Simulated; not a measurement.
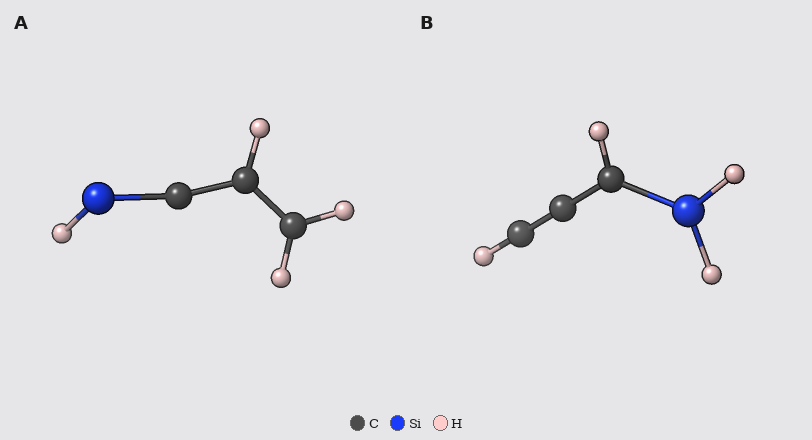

2 stationary structures of one formula. Geometries: PBE-D4/def2-SVP. Electronic energies: PBE-D4/def2-SVP, without zero-point energy. No frequency run is at hand to confirm each as a minimum. Each is one conformer, not always the lowest.

Rank them by energy, lowest first.

B is lowest (Cs); A lies 58.9 kJ/mol above it (C1).

Of two timed runs behind this (inputs of 8 atoms), the shorter needed 11 s of wall time and the longer 23 s, on 2 threads of Arm Neoverse V2. The hosts were shared with other jobs. The program was a development build.
